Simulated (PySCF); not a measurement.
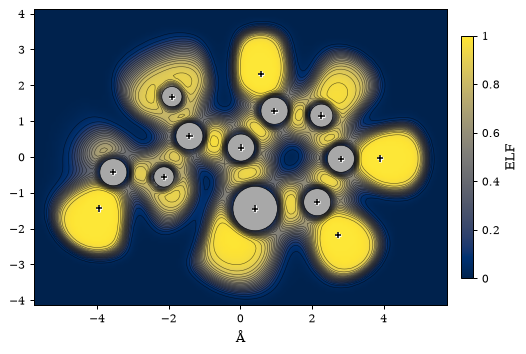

The ELF on a plane through atoms (crosses mark nuclei in the plane; grey discs cover the cores).

The calculation used PBE0/pcSseg-1, SCF density, gas phase, non-relativistic (PySCF 2.14.0).

Candidates:
A. C₇H₁₆P₂ (SMILES CP(C)PC1CCCC1)
B. C₆H₆NO₂P (SMILES COC(=O)c1cnccp1)
C. C₆H₁₁B (SMILES CC#CCB(C)C)

Q: Which system is this?

A: Candidate B: C₆H₆NO₂P on the plane of atoms P10, C9 and H16, which holds C, O, N, P and H. C–O (1.20 Å): the ELF peaks at about 0.85 between the atoms: a multiple bond. C–N (1.32 Å): the ELF peaks at about 0.95 between the atoms (a covalent bond).

Time and hardware: 3 timed runs behind this (PBE0/pcSseg-1 NMR shielding; inputs of 16 to 25 atoms) needed 92 s to 3.7 min of wall time each, on one thread (processor not recorded).
